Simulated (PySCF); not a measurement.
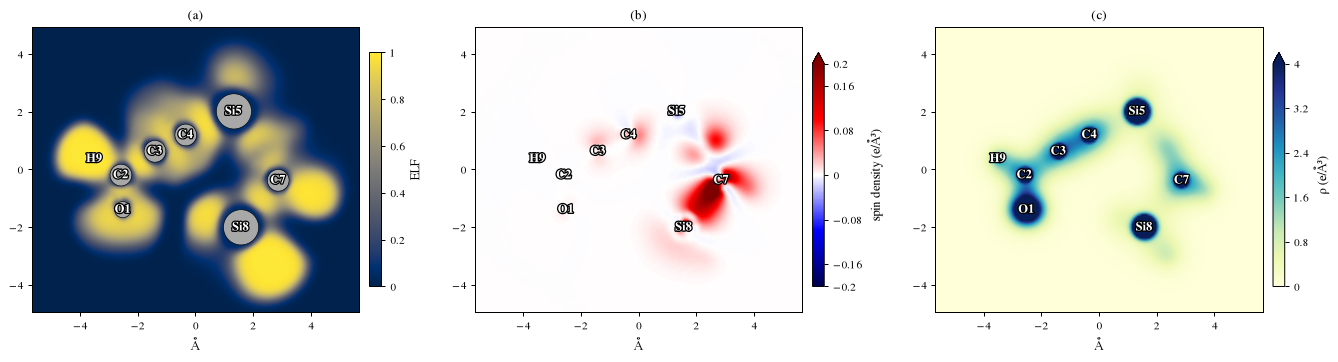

The picture shows: C4H9NOSi2 (SMILES O=C[C+]=[C][SiH2]NC[SiH3]) (charge +1, doublet). (a) electron localisation function; (b) spin density; (c) total electron density on the plane of atoms O1, C2 and C3. Grey discs cover the atomic cores in the ELF map.

Geometry: GFN2-xTB.

Level of theory: UKS B3LYP, pcH-1 on C H N O Si, non-relativistic, mean-field spin-orbit, GIAO (PySCF).

```tsv
atom	x (Å)	y (Å)	z (Å)
O	2.1274	2.6516	1.3183
C	2.8182	1.7374	0.9637
C	2.2627	0.5250	0.4254
C	1.6640	-0.4362	-0.0013
Si	0.6918	-1.8843	-0.6441
N	-0.8639	-1.1203	-1.0695
C	-1.8858	-0.7571	-0.2338
Si	-1.6622	1.1984	0.4461
H	3.9191	1.7464	1.0204
H	0.3949	-2.8068	0.4433
H	1.1956	-2.3690	-1.9182
H	-0.9931	-0.8321	-2.0301
H	-2.8581	-0.7202	-0.7180
H	-1.8992	-1.3373	0.6831
H	-1.3844	1.9122	-0.7965
H	-2.9836	1.4227	1.0226
H	-0.5504	1.0817	1.3776
```

Q: What does the map show?

A: Atoms in the plane: O, C, Si and H. C–O (1.20 Å): ρ is about 3.4 e/Å³ halfway; the ELF peaks at about 0.85 between the atoms; a short, multiple covalent bond. C–C (1.21 Å): ρ at the midpoint is about 2.8 e/Å³; the ELF peaks at about 0.85 between the atoms (a short, multiple covalent bond). C–Si (1.86 Å): ρ is about 0.93 e/Å³ halfway; the ELF peaks at about 0.95 between the atoms: a shared electron pair. C–Si (2.08 Å): ρ is about 0.6 e/Å³ halfway, with its minimum of 0.52 e/Å³ about 1.3 Å from C; the ELF peaks at about 0.95 between the atoms: a covalent bond. The ELF also peaks beside O1, away from the bonds: non-bonding electrons, paired or unpaired. The unpaired spin (1 electron) lies mostly on N6 (about 0.5), C7 (about 0.2) and Si8 (about 0.2), in electrons by Hirshfeld's partition.

The PySCF run behind this (17 atoms in its input) needed 1.8 min (wall time) on one thread of Arm Neoverse V2, with a peak memory of 1.2 GiB. The host was shared with other jobs.
